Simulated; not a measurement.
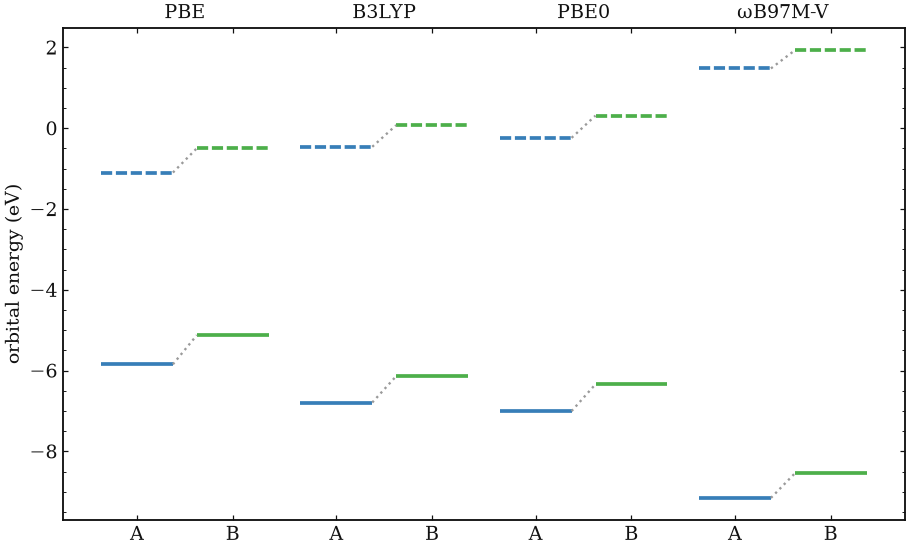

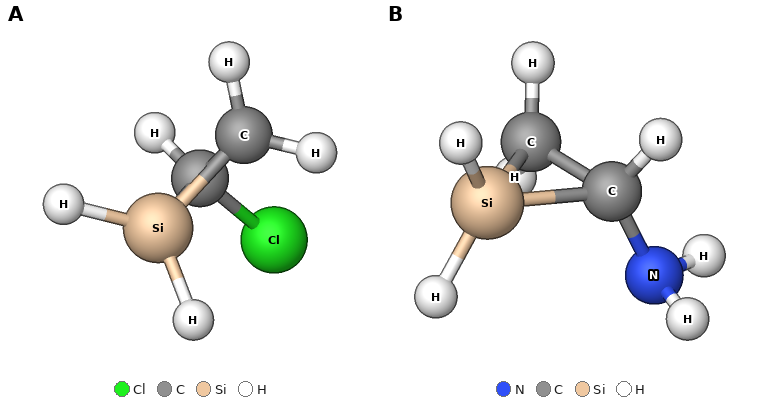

One change: A, C₂H₅ClSi (SMILES Cl[C@@H]1C[SiH2]1), becomes B, C₂H₇NSi (SMILES N[C@H]1C[SiH2]1). Cl on C is replaced by NH₂. HOMO (solid) and LUMO (dashed) computed in def2-TZVPP at PBE0-D4/def2-TZVP geometries, both minima by their frequencies, gas phase. Empty levels above zero depend strongly on the basis.

> What does the change do to HOMO and LUMO?

PBE: the HOMO rises by 0.72 eV, the LUMO rises by 0.60 eV, and the separation goes from 4.75 to 4.63 eV. B3LYP: the HOMO rises by 0.65 eV, the LUMO rises by 0.54 eV, and the separation goes from 6.33 to 6.21 eV. PBE0: the HOMO rises by 0.67 eV, the LUMO rises by 0.55 eV, and the separation goes from 6.77 to 6.65 eV. ωB97M-V: the HOMO rises by 0.61 eV, the LUMO rises by 0.45 eV, and the separation goes from 10.63 to 10.47 eV.

> Do the functionals agree on the effect?

They agree on the direction for both levels; the HOMO shift lies between 0.61 and 0.72 eV and the LUMO shift between 0.45 and 0.60 eV, while the separations themselves differ by up to 5.9 eV between functionals.
